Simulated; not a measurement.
Si₂H₆OBrF: several calculations on one system

Part 1: Relaxation

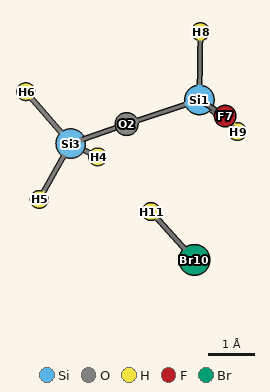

Starting structure of Si₂H₆OBrF. Style: ball-and-stick. Shown at a tilt.

The run was meant to prepare an end point of a later path (reaction) calculation, from a guessed geometry; whether the relaxed structure still is that end point isn't judged here.

Computed with RKS PBE-D4/def2-SVP.

Input
```yaml
crystal:
  periodic: [false, false, false]
  atoms:
    - { symbol: Si, position_ang: [-0.156401, 0.153763, 0.018004] }
    - { symbol: O, position_ang: [-0.311936, 0.102093, 1.684551] }
    - { symbol: Si, position_ang: [-1.388539, -0.359531, 2.897818] }
    - { symbol: H, position_ang: [-2.423061, -1.297108, 2.340621] }
    - { symbol: H, position_ang: [-0.601023, -1.042839, 3.9762] }
    - { symbol: H, position_ang: [-2.058998, 0.863631, 3.452766] }
    - { symbol: F, position_ang: [1.438503, 0.264888, -0.295738] }
    - { symbol: H, position_ang: [-0.792545, 1.410607, -0.491669] }
    - { symbol: H, position_ang: [-0.713841, -1.07777, -0.61676] }
    - { symbol: Br, position_ang: [1.420047, -2.7316, 1.270495] }
    - { symbol: H, position_ang: [1.340194, -1.351635, 1.862512] }
basis:
  gaussian: { orbitals: def2-SVP }
hamiltonian:
  xc: pbe
  dispersion: d4
relax:
  f_tol: 0.03
  max_steps: 50
```

Command:
```bash
dft run input.yaml --threads 4 --pin off --max-ram 5120MiB --backend cpu --events-out ev --progress --plain --runs-dir out
```

What does the optimiser find from here?

Answer. The atom that moves furthest after the best rigid fit is Br10 (1.09 Å). Largest moves by element: Br 1.09 Å, H 0.94 Å, F 0.52 Å, O 0.44 Å, Si 0.22 Å. Some distances before and after: Si1–Br10 3.518 → 4.399 Å, Br10–H11 1.504 → 1.450 Å, O2–Si3 1.686 → 1.697 Å, Si1–H9 1.493 → 1.498 Å. Among other motions, groups turn about O2–Si3 by about 55°. Over 14 accepted moves (16 points after the start) the energy falls by 0.132 eV. The largest force component goes from 1.2 to 0.025 eV/Å. The line search rejected the trial steps at points 9, 10 of the run, counted from 0. The forces were under the threshold at step 11 (counted from 0), but the run went on from there. The run took 29 s on 4 threads of Arm Neoverse V1, with other jobs on the host, peak memory 0.18 GiB.

The structure at the end:

```xyz
11

Si   -0.2761    0.3072   -0.0744
O    -0.2962   -0.2931    1.4862
Si   -1.3482   -0.4994    2.8010
H    -2.3376   -1.5853    2.4883
H    -0.5067   -0.8675    3.9822
H    -2.0792    0.7920    3.0474
F     1.2101   -0.0307   -0.6515
H    -0.4540    1.7943   -0.0540
H    -1.2864   -0.4038   -0.9218
Br    1.9409   -2.7131    2.2303
H     1.1858   -1.5662    1.7650
```

After the run, drawn alike:

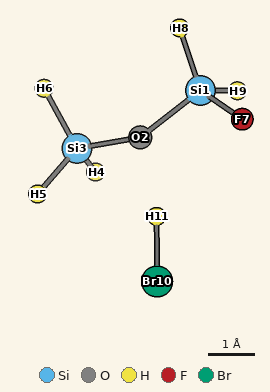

Limits of the set-up: the start holds two separate molecules, 2.2 Å apart at their closest, whose relative position is a soft coordinate.

Part 2: Relaxation

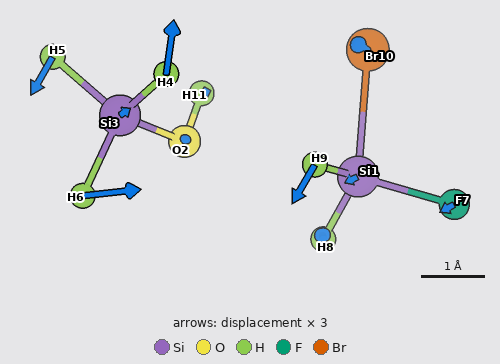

A relaxation of Si₂H₆OBrF. The starting structure is drawn; blue arrows show the displacements, magnified 3 times. The two geometries are superimposed by the best rigid fit.

A ball-and-stick model, seen from a free direction.

The run was meant to prepare an end point of a later path (reaction) calculation, from a guessed geometry; whether the relaxed structure still is that end point isn't judged here.

The calculation used an electronic-structure code, RKS PBE-D4/def2-SVP. Set-up: no spin polarisation; force threshold 0.03 eV/Å; at most 50 steps.

### Describe the change and its energy.

The atom that moves furthest after the best rigid fit is H6 (0.37 Å). By element the largest moves are H 0.37 Å, Br 0.27 Å, F 0.09 Å, Si 0.08 Å, O 0.06 Å. Among the contacts that change: Si1–Br10 2.294 → 2.257 Å, O2–H11 0.990 → 0.979 Å. The energy falls by 2.56 kJ/mol in 11 geometry steps. Largest force component: 0.43 eV/Å at the start, 0.026 eV/Å at the end. The run took 20 s on 4 threads of Arm Neoverse V1, on a shared host, peak memory 0.18 GiB.

Limits of the set-up: the start holds two separate molecules, 2.7 Å apart at their closest, whose relative position is a soft coordinate.

Part 3: Path

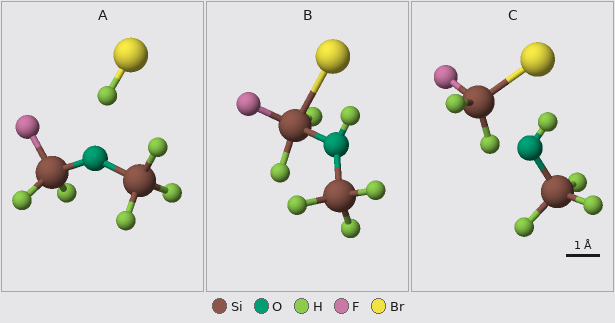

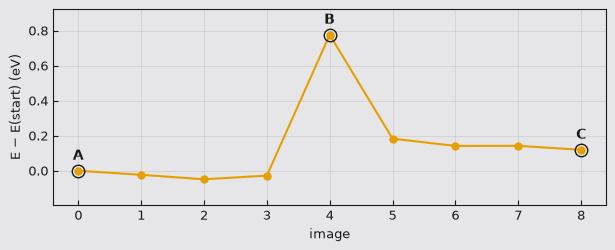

A search for the minimum-energy path of Si$_{2}$H$_{6}$OBrF by the nudged elastic band. Images are numbered from 0 (start) to 8 (end). Frames A to C are images 0, 4, 8. A ball-and-stick model, seen at a tilt.

Level of theory: RKS PBE-D4/def2-SVP. Settings: 7 movable images; climbing image; force threshold 0.05 eV/Å; iteration limit 60; starting path through a guess of the saddle point.

Question: Describe the mechanism and the energy profile.

Answer: Forward barrier 0.78 eV, backward barrier 0.66 eV, with image 4 at the top; the reaction energy is +0.12 eV. Image 2 lies below both ends, at −0.05 eV, which points to an intermediate minimum that so few images don't resolve. Breaking: Br–H (1.45 → 2.65 Å), O–Si (1.67 → 2.82 Å). Forming: H–O (1.97 → 0.98 Å), Br–Si (4.40 → 2.26 Å). The band converged in 38 iterations. The largest component of the band force went from 15 to 0.044 eV/Å. The climbing image converged on the top of the path. Its vibrational analysis gives one imaginary mode (86i cm⁻¹), as a transition state must have.

The run took 6.4 min on 4 threads of Arm Neoverse V1, on a shared host, peak memory 0.18 GiB.
